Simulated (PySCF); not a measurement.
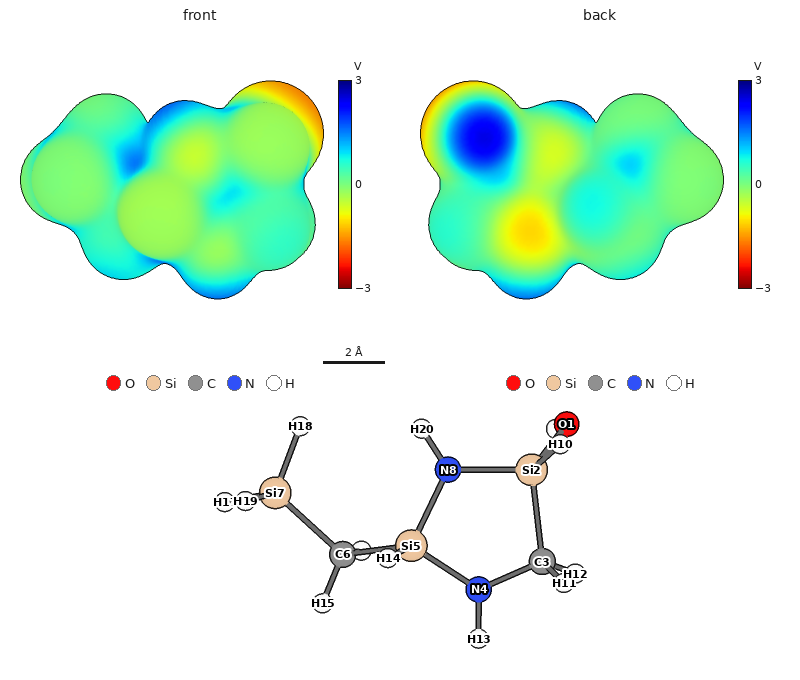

Figure 1: C$_{2}$H$_{12}$N$_{2}$OSi$_{3}$. The electrostatic potential painted on the density surface at 0.002 e/bohr³, seen from the front and from behind; red is negative and blue positive. The bare structure is drawn below in the same view.

Geometry: GFN2-xTB.

The calculation used PBE0/pcSseg-1, SCF density, gas phase, non-relativistic in PySCF.

Input

```
{"job": {"kind": "nmr", "xc": "PBE0", "basis": "pcSseg-1"}, "charge": 0, "multiplicity": 1}
O     -2.975500     0.767257     1.670642
Si    -2.200828     0.871534     0.243886
C     -2.211459    -0.706247    -0.827562
N     -0.843393    -1.176262    -0.945165
Si     0.417377    -0.052032    -0.655238
C      1.879576    -0.859973     0.230994
Si     3.111876     0.388061     0.931709
N     -0.491498     0.997184     0.383547
H     -2.716812     0.112604     2.315411
H     -2.877994     2.008348    -0.364618
H     -2.633336    -0.489550    -1.815779
H     -2.829291    -1.500296    -0.394687
H     -0.733658    -1.941848    -1.591040
H      0.880692     0.705231    -1.837321
H      2.391860    -1.506866    -0.478443
H      1.521965    -1.505360     1.031423
H      4.195589    -0.318726     1.626591
H      2.461973     1.284378     1.892959
H      3.693636     1.189558    -0.148168
H     -0.045925     1.743684     0.883587
```

Launched as:

```sh
OMP_NUM_THREADS=1 python probes_run.py task.json out
```

Question: Describe the electrostatic potential map.

Answer: The most negative region (about −1.5 V, or −35 kcal/mol for a unit charge) lies over O1, the most positive (about +2.3 V, or +53 kcal/mol for a unit charge) over H9. O1 is a likely acceptor of a hydrogen bond.

Question: What dipole moment does the calculation give?

Answer: Its dipole moment is 1.80 D.

Run time: the PBE0/pcSseg-1 NMR shielding run behind this (20 atoms in its input) took 94 s (wall time) on one thread of Arm Neoverse N1, with a peak memory of 0.93 GiB. The host was shared with other jobs.
